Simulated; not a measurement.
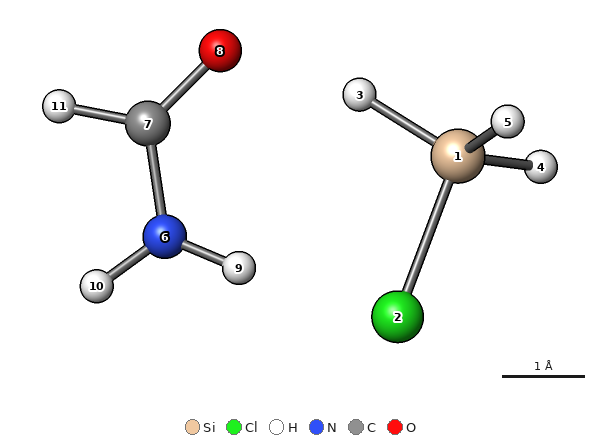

The structure as given in the input (ball-and-stick view, seen at a tilt; atoms are numbered from 1 in the order of the input). Bond lengths as drawn: Cl–Si 2.12 Å, C–H 1.12 Å, C–N 1.40 Å, C–O 1.25 Å, H–N 1.03 to 1.05 Å and H–Si 1.45 to 1.47 Å.

## Molecular dynamics, with input and output: CH6ClNOSi (part 1 of 3)

The run: molecular dynamics of CH6ClNOSi. Method and program: RKS PBE0-D4/STO-3G.

One setting was made poor on purpose. It belongs to a series of runs on one base structure; here: dynamics from the start. Figures and captions count atoms from 1; the log counts them from 0 in places.

Input
```yaml
crystal:
  periodic: [false, false, false]
  atoms:
    - { symbol: Si, position_ang: [0.242217, 0.285165, -2.06152] }
    - { symbol: Cl, position_ang: [-1.777322, 0.149603, -1.42777] }
    - { symbol: H, position_ang: [1.00218, 0.085905, -0.818851] }
    - { symbol: H, position_ang: [0.379891, 1.591771, -2.663898] }
    - { symbol: H, position_ang: [0.41747, -0.744327, -3.060863] }
    - { symbol: "N", position_ang: [-0.733359, -0.049429, 1.569762] }
    - { symbol: C, position_ang: [0.633347, -0.286196, 1.773226] }
    - { symbol: O, position_ang: [1.532202, -0.227452, 0.900051] }
    - { symbol: H, position_ang: [-1.140237, 0.005788, 0.607856] }
    - { symbol: H, position_ang: [-1.3895, -0.311027, 2.325773] }
    - { symbol: H, position_ang: [0.833011, -0.499701, 2.856034] }
basis:
  gaussian: { orbitals: STO-3G }
hamiltonian:
  xc: pbe0
  dispersion: d4
md:
  timestep: 2.5
  n_steps: 40
  ensemble: nvt_langevin
  temperature: 500.0
  initial_velocities: maxwell_boltzmann
  seed: 645143
  friction: 0.001
scf:
  lower_state_search: "off"
```

Command:
```bash
dft run input.yaml --threads 1 --pin off --max-ram 2048MiB --backend cpu --events-out ev --progress --plain --runs-dir out
```

The program's output
```
Engine: dft, x86_64-unknown-linux-gnu
Functional definition: PBE0
  parameter a = 0.25
  parameter kappa = 0.804
  parameter beta = 0.06672455060314922
  exchange = (1 - a)*pbe_x(kappa = kappa, mu = beta*pi^2/3) + a*exact_x
  correlation = pbe_c(beta = beta)
these checks for a lower state are left out or cut short: stability, starts, cluster_reference, orbital_swaps, neighbouring_geometries, increment
541 factors; integrals over basis functions are off by at most 9.7e-6 eV
mean field evaluation 1: about -24768.4635 eV, gradient 3.4e1 eV
mean field evaluation 2: about -24760.5421 eV, gradient 6.9e1 eV
mean field evaluation 4: about -24772.1469 eV, gradient 3.2e0 eV
mean field evaluation 8: about -24772.1459 eV, gradient 3.2e-2 eV
mean field -24772.14589756 eV, -910.3595705719 hartree, gradient 4.7e-6 eV, S^2 0.000000; 0 other end points of the search recorded, 0 dependent functions left out
the calculation of the forces begins
reference -24772.14591535 eV, -910.3595712254 hartree; 29, 29 occupied and 10, 10 virtual orbitals, 541 factors
md step     0: t =     0.00 fs  T =   454.5 K  F+E_penalty+E_count = -24772.33580035 eV  E_kin = 0.646300 eV  (13 SCF iters)
these checks for a lower state are left out or cut short: stability, starts, cluster_reference, orbital_swaps, neighbouring_geometries, increment
541 factors; integrals over basis functions are off by at most 8.9e-6 eV
mean field evaluation 16: about -24771.2291 eV, gradient 4.7e0 eV
mean field -24771.29352101 eV, -910.3282463113 hartree, gradient 2.5e-6 eV, S^2 0.000000; 0 other end points of the search recorded, 0 dependent functions left out
[... from here on the field's lines of each further geometry are left out, up to the last ...]
md step     1: t =     2.50 fs  T =   337.0 K  F+E_penalty+E_count = -24771.48314368 eV  E_kin = 0.479237 eV  (19 SCF iters, 5 dispersion substeps)
md step     2: t =     5.00 fs  T =   423.8 K  F+E_penalty+E_count = -24770.87009386 eV  E_kin = 0.602569 eV  (19 SCF iters, 5 dispersion substeps)
md step     3: t =     7.50 fs  T =   404.8 K  F+E_penalty+E_count = -24770.85158698 eV  E_kin = 0.575511 eV  (20 SCF iters, 5 dispersion substeps)
md step     4: t =    10.00 fs  T =   319.3 K  F+E_penalty+E_count = -24771.39019710 eV  E_kin = 0.454068 eV  (19 SCF iters, 5 dispersion substeps)
md step     5: t =    12.50 fs  T =   511.9 K  F+E_penalty+E_count = -24770.98302188 eV  E_kin = 0.727812 eV  (20 SCF iters, 5 dispersion substeps)
md step     6: t =    15.00 fs  T =   882.4 K  F+E_penalty+E_count = -24769.39687880 eV  E_kin = 1.254705 eV  (26 SCF iters, 5 dispersion substeps)
md step     7: t =    17.50 fs  T =   351.2 K  F+E_penalty+E_count = -24768.49513832 eV  E_kin = 0.499323 eV  (20 SCF iters, 7 dispersion substeps)
md step     8: t =    20.00 fs  T =  1762.6 K  F+E_penalty+E_count = -24770.95423375 eV  E_kin = 2.506236 eV  (20 SCF iters, 7 dispersion substeps)
md step     9: t =    22.50 fs  T = 162802.5 K  F+E_penalty+E_count = -24744.08499211 eV  E_kin = 231.482383 eV  (49 SCF iters, 15 dispersion substeps)
md step    10: t =    25.00 fs  T = 731852.0 K  F+E_penalty+E_count = -24759.65255422 eV  E_kin = 1040.591077 eV  (36 SCF iters, 85 dispersion substeps)
md step    11: t =    27.50 fs  T = 727143.8 K  F+E_penalty+E_count = -24753.79788928 eV  E_kin = 1033.896697 eV  (42 SCF iters, 119 dispersion substeps)
md step    12: t =    30.00 fs  T = 719525.6 K  F+E_penalty+E_count = -24748.84063932 eV  E_kin = 1023.064627 eV  (48 SCF iters, 119 dispersion substeps)
md step    13: t =    32.50 fs  T = 717372.7 K  F+E_penalty+E_count = -24752.71642032 eV  E_kin = 1020.003567 eV  (42 SCF iters, 119 dispersion substeps)
md step    14: t =    35.00 fs  T = 712865.1 K  F+E_penalty+E_count = -24750.80082520 eV  E_kin = 1013.594316 eV  (34 SCF iters, 119 dispersion substeps)
md step    15: t =    37.50 fs  T = 708532.9 K  F+E_penalty+E_count = -24750.01947050 eV  E_kin = 1007.434623 eV  (50 SCF iters, 119 dispersion substeps)
md step    16: t =    40.00 fs  T = 703781.5 K  F+E_penalty+E_count = -24748.60122959 eV  E_kin = 1000.678818 eV  (59 SCF iters, 119 dispersion substeps)
md step    17: t =    42.50 fs  T = 699602.6 K  F+E_penalty+E_count = -24745.89255174 eV  E_kin = 994.736928 eV  (87 SCF iters, 119 dispersion substeps)
md step    18: t =    45.00 fs  T = 696210.5 K  F+E_penalty+E_count = -24744.90040327 eV  E_kin = 989.913896 eV  (73 SCF iters, 119 dispersion substeps)
md step    19: t =    47.50 fs  T = 690834.9 K  F+E_penalty+E_count = -24743.09334080 eV  E_kin = 982.270510 eV  (53 SCF iters, 119 dispersion substeps)
md step    20: t =    50.00 fs  T = 687684.2 K  F+E_penalty+E_count = -24743.24259991 eV  E_kin = 977.790612 eV  (73 SCF iters, 119 dispersion substeps)
md step    21: t =    52.50 fs  T = 684949.9 K  F+E_penalty+E_count = -24743.74118954 eV  E_kin = 973.902878 eV  (67 SCF iters, 119 dispersion substeps)
md step    22: t =    55.00 fs  T = 683440.9 K  F+E_penalty+E_count = -24745.69260936 eV  E_kin = 971.757222 eV  (142 SCF iters, 119 dispersion substeps)
md step    23: t =    57.50 fs  T = 678708.9 K  F+E_penalty+E_count = -24744.84959349 eV  E_kin = 965.029064 eV  (71 SCF iters, 119 dispersion substeps)
md step    24: t =    60.00 fs  T = 674210.0 K  F+E_penalty+E_count = -24741.41647228 eV  E_kin = 958.632235 eV  (92 SCF iters, 119 dispersion substeps)
md step    25: t =    62.50 fs  T = 671543.4 K  F+E_penalty+E_count = -24743.20363244 eV  E_kin = 954.840669 eV  (75 SCF iters, 119 dispersion substeps)
md step    26: t =    65.00 fs  T = 668486.8 K  F+E_penalty+E_count = -24744.48448534 eV  E_kin = 950.494574 eV  (70 SCF iters, 119 dispersion substeps)
md step    27: t =    67.50 fs  T = 666686.2 K  F+E_penalty+E_count = -24743.27857803 eV  E_kin = 947.934463 eV  (61 SCF iters, 119 dispersion substeps)
md step    28: t =    70.00 fs  T = 665751.2 K  F+E_penalty+E_count = -24742.83054669 eV  E_kin = 946.605020 eV  (83 SCF iters, 119 dispersion substeps)
md step    29: t =    72.50 fs  T = 665977.6 K  F+E_penalty+E_count = -24734.10594842 eV  E_kin = 946.926868 eV  (76 SCF iters, 119 dispersion substeps)
md step    30: t =    75.00 fs  T = 694639.0 K  F+E_penalty+E_count = -24736.30952763 eV  E_kin = 987.679449 eV  (156 SCF iters, 119 dispersion substeps)
md step    31: t =    77.50 fs  T = 689945.2 K  F+E_penalty+E_count = -24735.19433568 eV  E_kin = 981.005526 eV  (173 SCF iters, 119 dispersion substeps)
md step    32: t =    80.00 fs  T = 686656.0 K  F+E_penalty+E_count = -24735.94292321 eV  E_kin = 976.328651 eV  (150 SCF iters, 119 dispersion substeps)
md step    33: t =    82.50 fs  T = 681607.7 K  F+E_penalty+E_count = -24733.25335482 eV  E_kin = 969.150752 eV  (91 SCF iters, 85 dispersion substeps)
md step    34: t =    85.00 fs  T = 676812.6 K  F+E_penalty+E_count = -24731.78987932 eV  E_kin = 962.332797 eV  (94 SCF iters, 85 dispersion substeps)
md step    35: t =    87.50 fs  T = 674091.9 K  F+E_penalty+E_count = -24732.09813497 eV  E_kin = 958.464336 eV  (171 SCF iters, 85 dispersion substeps)
md step    36: t =    90.00 fs  T = 672101.0 K  F+E_penalty+E_count = -24733.94452333 eV  E_kin = 955.633555 eV  (115 SCF iters, 85 dispersion substeps)
md step    37: t =    92.50 fs  T = 669812.7 K  F+E_penalty+E_count = -24736.25976234 eV  E_kin = 952.379829 eV  (118 SCF iters, 85 dispersion substeps)
md step    38: t =    95.00 fs  T = 665296.1 K  F+E_penalty+E_count = -24733.10745572 eV  E_kin = 945.957877 eV  (91 SCF iters, 85 dispersion substeps)
the calculation of the forces begins
reference -24736.03072515 eV, -909.0323624656 hartree; 29, 29 occupied and 10, 10 virtual orbitals, 489 factors
md step    39: t =    97.50 fs  T = 663162.8 K  F+E_penalty+E_count = -24736.13196350 eV  E_kin = 942.924614 eV  (147 SCF iters, 85 dispersion substeps)
these checks for a lower state are left out or cut short: stability, starts, cluster_reference, orbital_swaps, neighbouring_geometries, increment
490 factors; integrals over basis functions are off by at most 1.2e-5 eV
mean field -24733.84411988 eV, -908.9520062039 hartree, gradient 5.6e-7 eV, S^2 0.000000; 0 other end points of the search recorded, 0 dependent functions left out
the calculation of the forces begins
reference -24733.84415753 eV, -908.9520075876 hartree; 29, 29 occupied and 10, 10 virtual orbitals, 490 factors
md step    40: t =   100.00 fs  T = 658664.3 K  F+E_penalty+E_count = -24733.94624463 eV  E_kin = 936.528437 eV  (100 SCF iters, 85 dispersion substeps)
```

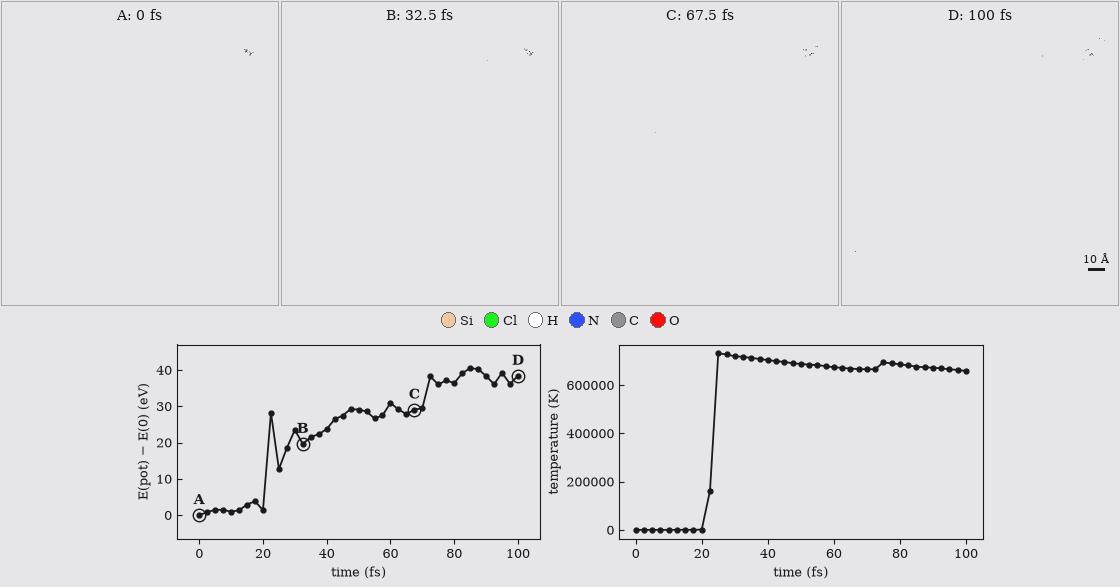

Frames of the molecular dynamics (ball-and-stick, seen at a tilt) above the curves, on which the letters mark them. The trajectory kept here has 41 frames over 100 fs. The temperature starts at 455 K, ranges from 319 to 731852 K and averages 675249 K over the second half. The potential energy ends 38.390 eV above its first value. After an unweighted best fit of the last frame on the first, the root-mean-square displacement is 93.67 Å, and H10 has moved furthest (293.66 Å).

```
Total energy: -24733.94628228 eV, -908.9557606028 hartree
Atom 0 at    -0.538433     0.414879    -2.877494 Å, force     0.128810    -0.081935    -0.543108 eV/Å
Atom 1 at    -1.684328     0.151092    -1.204532 Å, force    -0.965102     0.314366     1.866857 eV/Å
Atom 2 at    15.325745     0.036770   -19.613179 Å, force    -0.011936     0.011184     0.037643 eV/Å
Atom 3 at    -1.638567     0.543209    -3.818560 Å, force     0.150971     0.231349    -0.573142 eV/Å
Atom 4 at    -0.134903    -0.965743    -2.887290 Å, force     0.765356    -0.453214    -0.650117 eV/Å
Atom 5 at    13.383421     1.859556   -13.478047 Å, force     0.011974    -0.011180    -0.037653 eV/Å
Atom 6 at     1.829127     0.777024    -0.321254 Å, force     0.484696   -10.192281     9.483707 eV/Å
Atom 7 at     1.888690    -0.263352     0.658258 Å, force    -0.573933    10.181320    -9.572542 eV/Å
Atom 8 at    -7.364346     0.214327     6.099416 Å, force     0.009163     0.000392    -0.011644 eV/Å
Atom 9 at  -205.030432   -29.739059   248.441895 Å, force     0.000014     0.000000    -0.000014 eV/Å
Atom 10 at     3.526691   -16.735969    23.168317 Å, force    -0.000012    -0.000000     0.000013 eV/Å
Dipole moment:     0.350029     0.174133    -0.379207 e Å
Checks for a lower state left out: stability, starts, cluster_reference, orbital_swaps, neighbouring_geometries, increment
```

Trajectory as extended XYZ (Å, eV, eV/Å), 41 frames, from step=0 to step=40
```
11
Properties=species:S:1:pos:R:3:forces:R:3 step=0 time_fs=0.0 energy=-24772.33580 temperature=454.5
Si    0.2422    0.2852   -2.0615   -0.0151   0.0117  -0.0113
Cl   -1.7773    0.1496   -1.4278    0.0004  -0.0071   0.0010
H     1.0022    0.0859   -0.8189    0.0086  -0.0037   0.0061
H     0.3799    1.5918   -2.6639    0.0089  -0.0081   0.0003
H     0.4175   -0.7443   -3.0609   -0.0026   0.0057   0.0074
N    -0.7334   -0.0494    1.5698   -0.0127   0.0079  -0.0092
C     0.6333   -0.2862    1.7732    0.0162  -0.0185  -0.0087
O     1.5322   -0.2275    0.9001   -0.0066   0.0058   0.0145
H    -1.1402    0.0058    0.6079   -0.0046   0.0007   0.0062
H    -1.3895   -0.3110    2.3258    0.0024  -0.0003  -0.0052
H     0.8330   -0.4997    2.8560    0.0050   0.0058  -0.0012
11
Properties=species:S:1:pos:R:3:forces:R:3 step=1 time_fs=2.5 energy=-24771.48314 temperature=337.0
Si    0.2449    0.2863   -2.0670   -1.6723  -1.4728  -0.8955
Cl   -1.7848    0.1463   -1.4153    0.4013   0.0669  -0.1602
H     1.0113    0.0602   -0.9243    0.9650  -0.2635   1.5319
H     0.4040    1.5480   -2.6174    0.1722   1.5910  -0.6925
H     0.3854   -0.7393   -3.0800    0.0395   0.1023   0.0552
N    -0.7451   -0.0437    1.5472    2.3033  -0.8074   9.1912
C     0.6601   -0.2813    1.7776   -2.7451   0.9520  -4.6379
O     1.5402   -0.2260    0.9005    0.5611   0.0791  -0.3990
H    -1.1669   -0.0390    0.7107   -2.7080   0.1492  -6.6539
H    -1.4427   -0.2593    2.3680    1.9862   0.4997  -1.9805
H     0.8313   -0.5212    2.7558    0.6968  -0.8965   4.6412
11
Properties=species:S:1:pos:R:3:forces:R:3 step=2 time_fs=5.0 energy=-24770.87009 temperature=423.8
Si    0.2440    0.2839   -2.0746   -0.4166  -0.2522  -0.4041
Cl   -1.7912    0.1430   -1.4036    0.3081   0.0676  -0.2835
H     1.0770    0.0142   -0.9362    0.1442  -0.0691   0.7864
H     0.4377    1.6007   -2.6106   -0.1515   0.2431  -0.1432
H     0.3579   -0.7300   -3.0924   -0.0579   0.0153  -0.1486
N    -0.7456   -0.0399    1.5651    1.2099   0.3034  -7.8023
C     0.6732   -0.2718    1.7584   -3.3127  -1.0623   3.7378
O     1.5502   -0.2243    0.9006    1.3918   0.1393  -1.2971
H    -1.3565   -0.0779    0.4161    3.2825   0.3430   5.0678
H    -1.3814   -0.1762    2.2943   -1.9534  -0.7615   3.2108
H     0.8733   -0.5910    2.9337   -0.4443   1.0334  -2.7241
11
Properties=species:S:1:pos:R:3:forces:R:3 step=3 time_fs=7.5 energy=-24770.85159 temperature=404.8
Si    0.2424    0.2805   -2.0830    0.9297   0.7902   0.6616
Cl   -1.7975    0.1408   -1.3924    0.4731   0.0840  -0.2809
H     1.1511   -0.0381   -0.9026   -1.0852   0.3557  -0.5445
H     0.4644    1.6674   -2.6143   -0.4345  -1.2296   0.3769
H     0.3274   -0.7236   -3.1095   -0.0809   0.0069  -0.2740
N    -0.7402   -0.0334    1.5498   -2.9638  -0.5617  -2.0170
C     0.6692   -0.2677    1.7581   -1.8917  -1.1574   3.0969
O     1.5656   -0.2222    0.8961    0.4440   0.0396  -0.4727
H    -1.3480   -0.0959    0.4232    3.0535   0.4409   4.7177
H    -1.4410   -0.1405    2.4124    2.2248   0.0360  -2.1596
H     0.8905   -0.5960    2.9490   -0.6690   1.1955  -3.1044
11
Properties=species:S:1:pos:R:3:forces:R:3 step=4 time_fs=10.0 energy=-24771.39020 temperature=319.3
Si    0.2440    0.2798   -2.0901    0.3372  -0.0245   0.9513
Cl   -1.8038    0.1394   -1.3819    0.9829   0.1719  -0.3208
H     1.1586   -0.0737   -0.9040   -1.2098   0.4999  -0.9145
H     0.4675    1.6568   -2.5979   -0.3074  -0.8939   0.2340
H     0.2913   -0.7234   -3.1408    0.0386   0.2964   0.0000
N    -0.7482   -0.0293    1.5262    4.7844   0.0329  11.0464
C     0.6553   -0.2690    1.7728   -0.3073   0.6336  -4.6851
O     1.5837   -0.2204    0.8899   -1.5760  -0.1218   1.3615
H    -1.1565   -0.0867    0.7095   -3.8819  -0.3496  -8.3720
H    -1.3709   -0.1044    2.4003    1.0008   0.0402  -1.8437
H     0.8669   -0.5335    2.7780    0.1386  -0.2850   2.5428
```

Cost: the PBE0-D4/STO-3G dynamics run behind this (11 atoms in its input) took 2.8 min of wall time on one thread of Intel Xeon Platinum 8259CL (Skylake/Cascade Lake), with a peak memory of 0.14 GiB. The host was shared, and the program was a development build.
